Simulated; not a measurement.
# How the atoms sit in YSb

YSb (space group Pm3̄m, No. 221); a = 3.802 Å. The picture shows the structure after relaxing cell and atoms with PBE.

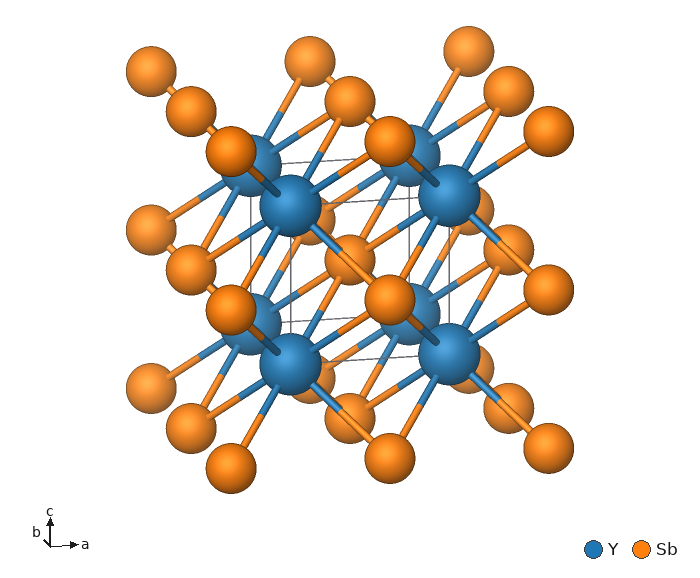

Thin lines mark the conventional cell. Atoms beyond the cell are drawn where they complete the neighbours of those inside.

Around each Y lie eight Sb, at the corners of a regular cube, 3.29 Å away. The YSb₈ cubes share faces, edges and corners with one another. Each Sb is bound to eight Y. The bonds link all atoms into one three-dimensional net.

With 1 formula unit in a cell of 54.9 Å³ the density is 6.37 g/cm³. This arrangement was built for the calculation; it isn't taken from a measured crystal.
